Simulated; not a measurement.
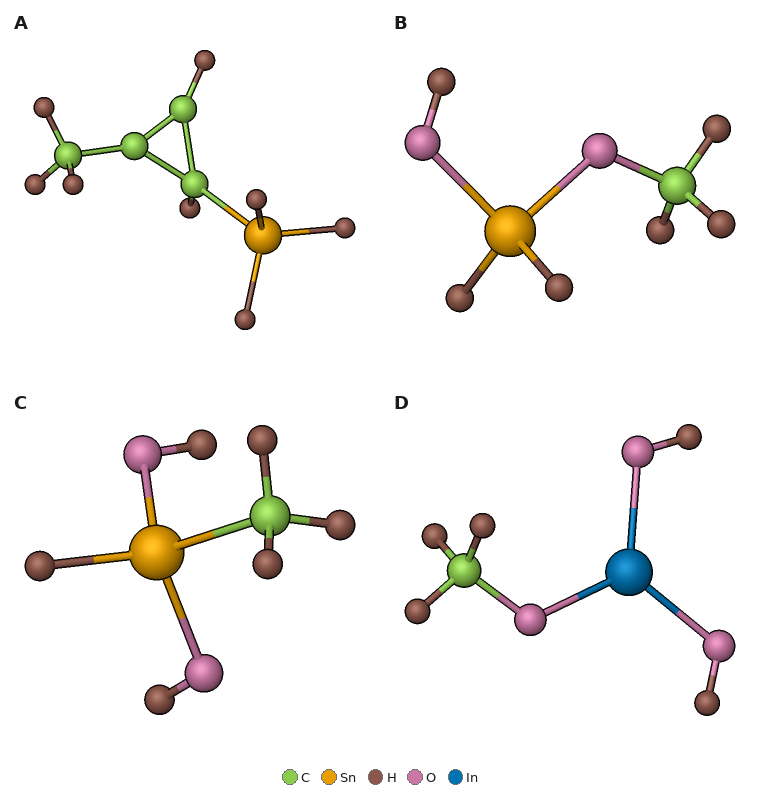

```sh
dft run in.yaml --threads 2 --pin off --events-out ev --progress --plain --max-ram 22528MiB --backend cpu
```

```yaml
crystal:
  periodic: [false, false, false]
  atoms:
    - {symbol: C, position_ang: [-0.515936, 0.634855, 1.364598]}
    - {symbol: Sn, position_ang: [0.603763, -0.159472, -0.250779]}
    - {symbol: O, position_ang: [0.112223, -2.025294, -0.635844]}
    - {symbol: O, position_ang: [0.013601, 0.914196, -1.789990]}
    - {symbol: H, position_ang: [-0.104318, 1.598222, 1.665140]}
    - {symbol: H, position_ang: [-0.488959, -0.051163, 2.210742]}
    - {symbol: H, position_ang: [-1.546659, 0.774024, 1.038751]}
    - {symbol: H, position_ang: [2.304540, -0.222075, -0.158378]}
    - {symbol: H, position_ang: [-0.821128, -2.137056, -0.830301]}
    - {symbol: H, position_ang: [0.442892, 0.673754, -2.613948]}
basis:
  gaussian: {orbitals: def2-TZVPP}
hamiltonian: {xc: {name: wB97X-V}}
output: {orbitals: {seedname: orbitals}}
```

> Which picture belongs to the input above?

C. The file holds CH6O2Sn, `[CH3][SnH]([OH])[OH]`.

Time and hardware: 4 timed runs behind this (inputs of 10 to 13 atoms) took 12 to 42 s of wall time each, on 2 threads of AMD EPYC 7R13, plus one NVIDIA H100 GPU for 3 of the runs. Among them: wB97X-V/def2-TZVPP single point, 12 s on 2 threads. The hosts and some GPUs were shared, and the program was a development build.
